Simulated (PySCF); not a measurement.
## C2H6Al: geometry relaxation

System: C2H6Al, multiplicity 2, SMILES [CH3][Al][CH3].
Method: PBE0-D3(BJ)/def2-SVP geometry optimisation, gas phase (PySCF 2.14.0).

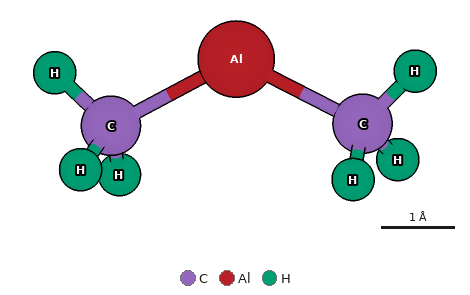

**Figure 1.** The structure as given in the input (ball-and-stick view, seen at a tilt). Sticks mark near contacts.

Key numbers

- outcome: converged
- total energy: −321.867916 hartree
- ⟨S²⟩: 0.751
- dipole moment: 0.44 D
- point group: C1
- hardware: 1 CPU thread, shared host
- wall time: 12 s
- peak memory: 0.52 GiB

Input
```
{"job": {"xc": "PBE0", "basis": "def2-SVP", "d3": "d3bj", "grid": 1, "kind": "geom"}, "charge": 0, "multiplicity": 2}
C     -1.662367    -0.460154     0.580805
Al    -0.244951     0.298783    -0.639414
C      1.731951    -0.105659    -0.598738
H     -1.510098    -0.179216     1.629685
H     -1.703377    -1.555562     0.555209
H     -2.661811    -0.102235     0.303216
H      2.297019     0.564413    -1.258545
H      2.164678     0.002067     0.402785
H      1.956229    -1.127930    -0.925846
```

The first line tells a small driver script what to run in PySCF; the rest is the geometry in Å.

Launched with:
```bash
OMP_NUM_THREADS=1 python <driver script> task.json out
```

The program's output
```
step   0  E = -321.86531229  max force = 0.009463
step   1  E = -321.86741095  max force = 0.003631
step   2  E = -321.86773927  max force = 0.001784
step   3  E = -321.86785532  max force = 0.000927
step   4  E = -321.86790283  max force = 0.000816
step   5  E = -321.86791580  max force = 0.000403
optimisation converged
```

Trajectory as extended XYZ (Å, eV, eV/Å), 6 frames, from step=0 to step=5
```
9
Properties=species:S:1:pos:R:3:forces:R:3 step=0 energy=-8758.40126
C    -1.6624   -0.4602    0.5808    0.3380   0.1891  -0.3273
Al   -0.2450    0.2988   -0.6394    0.0654  -0.1379   0.1341
C     1.7320   -0.1057   -0.5987   -0.4866   0.1517   0.0385
H    -1.5101   -0.1792    1.6297    0.1610   0.1103   0.2469
H    -1.7034   -1.5556    0.5552    0.1060  -0.2892  -0.0609
H    -2.6618   -0.1022    0.3032   -0.0880   0.1145  -0.1249
H     2.2970    0.5644   -1.2586   -0.0339   0.1408  -0.1420
H     2.1647    0.0021    0.4028    0.0058   0.0164   0.3168
H     1.9562   -1.1279   -0.9258   -0.0676  -0.2957  -0.0810
9
Properties=species:S:1:pos:R:3:forces:R:3 step=1 energy=-8758.45837
C    -1.5904   -0.4489    0.5507   -0.0274   0.1026  -0.1316
Al   -0.2733    0.3585   -0.7037    0.0867  -0.1823   0.1867
C     1.6566   -0.1090   -0.5748   -0.0743   0.1268  -0.0635
H    -1.3887   -0.1648    1.5974    0.0901   0.0416   0.0242
H    -1.5792   -1.5514    0.5122    0.0820  -0.0457  -0.0453
H    -2.6160   -0.1250    0.3186   -0.0477   0.0066   0.0049
H     2.2727    0.5357   -1.2193    0.0324   0.0109  -0.0363
H     2.0420   -0.0097    0.4539   -0.0696   0.0029   0.0773
H     1.8437   -1.1509   -0.8858   -0.0722  -0.0634  -0.0163
9
Properties=species:S:1:pos:R:3:forces:R:3 step=2 energy=-8758.46730
C    -1.5778   -0.4442    0.5428   -0.0917   0.0267  -0.0217
Al   -0.2737    0.3601   -0.7045    0.0119  -0.0260   0.0205
C     1.6413   -0.1075   -0.5717    0.0547   0.0602  -0.0379
H    -1.3553   -0.1577    1.5863    0.0359   0.0103  -0.0073
H    -1.5451   -1.5475    0.4981    0.0349   0.0000  -0.0155
H    -2.6107   -0.1297    0.3237    0.0119  -0.0247   0.0313
H     2.2711    0.5284   -1.2141    0.0104  -0.0322   0.0180
H     2.0078   -0.0115    0.4658   -0.0330  -0.0035   0.0107
H     1.8096   -1.1558   -0.8772   -0.0349  -0.0109   0.0018
9
Properties=species:S:1:pos:R:3:forces:R:3 step=3 energy=-8758.47046
C    -1.5713   -0.4390    0.5365   -0.0392  -0.0115   0.0183
Al   -0.2775    0.3694   -0.7131   -0.0200   0.0423  -0.0477
C     1.6314   -0.1051   -0.5714    0.0437   0.0018  -0.0008
H    -1.3264   -0.1519    1.5752    0.0044  -0.0011  -0.0065
H    -1.5157   -1.5415    0.4862    0.0038   0.0067   0.0002
H    -2.6121   -0.1399    0.3385    0.0105  -0.0178   0.0212
H     2.2813    0.5154   -1.2075    0.0070  -0.0212   0.0178
H     1.9782   -0.0134    0.4735   -0.0025  -0.0021  -0.0073
H     1.7793   -1.1594   -0.8687   -0.0078   0.0029   0.0048
9
Properties=species:S:1:pos:R:3:forces:R:3 step=4 energy=-8758.47175
C    -1.5660   -0.4344    0.5319    0.0140  -0.0176   0.0167
Al   -0.2828    0.3821   -0.7252   -0.0190   0.0419  -0.0420
C     1.6236   -0.1040   -0.5716    0.0022  -0.0212   0.0156
H    -1.3034   -0.1478    1.5666   -0.0082  -0.0026  -0.0020
H    -1.4934   -1.5358    0.4770   -0.0089   0.0048   0.0045
H    -2.6137   -0.1495    0.3543    0.0003  -0.0052   0.0072
H     2.2925    0.5013   -1.2014    0.0056  -0.0058   0.0060
H     1.9558   -0.0147    0.4782    0.0089   0.0009  -0.0085
H     1.7548   -1.1629   -0.8608    0.0049   0.0048   0.0025
9
Properties=species:S:1:pos:R:3:forces:R:3 step=5 energy=-8758.47210
C    -1.5621   -0.4316    0.5301    0.0207  -0.0083   0.0041
Al   -0.2863    0.3912   -0.7331   -0.0064   0.0165  -0.0123
C     1.6187   -0.1046   -0.5717   -0.0123  -0.0144   0.0086
H    -1.2919   -0.1461    1.5630   -0.0060  -0.0005   0.0004
H    -1.4836   -1.5324    0.4727   -0.0065   0.0018   0.0026
H    -2.6130   -0.1532    0.3634   -0.0036   0.0011   0.0007
H     2.2976    0.4919   -1.1988    0.0037   0.0002  -0.0013
H     1.9458   -0.0150    0.4796    0.0055   0.0020  -0.0035
H     1.7421   -1.1658   -0.8559    0.0047   0.0017   0.0007
```

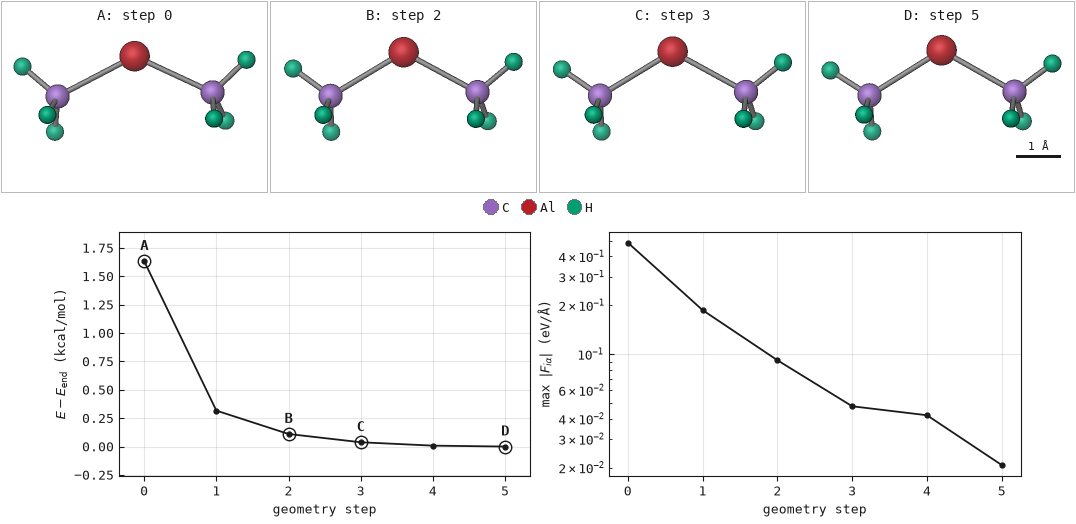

**Figure 2.** Frames of the relaxation (ball-and-stick view, seen at a tilt) above the curves, on which the letters mark them (steps are counted from 0).

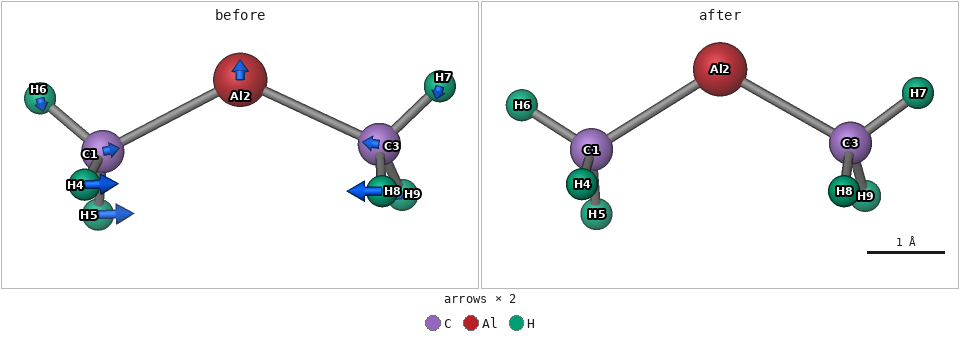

**Figure 3.** Before (left) and after (right) the relaxation, at one scale (ball-and-stick view, seen at a tilt). The blue arrows give the displacements, magnified 2 times. The largest moves after the best rigid fit, 0.24 Å, are those of H5 and H8. Largest moves by element: H 0.24 Å, Al 0.14 Å, C 0.12 Å. Among the contacts that change: C1–Al2 2.018 → 1.975 Å, Al2–C3 2.018 → 1.975 Å, C1–H4 1.096 → 1.105 Å. Among the angles that change: C1–Al2–C3 126.9° → 117.8°, Al2–C3–H9 112.4° → 109.1°, Al2–C1–H4 112.6° → 109.4°. The energy falls by 1.63 kcal/mol in 5 geometry steps. The largest force component goes from 0.49 to 0.021 eV/Å. (Atoms are counted from 1 in the order of the input.)
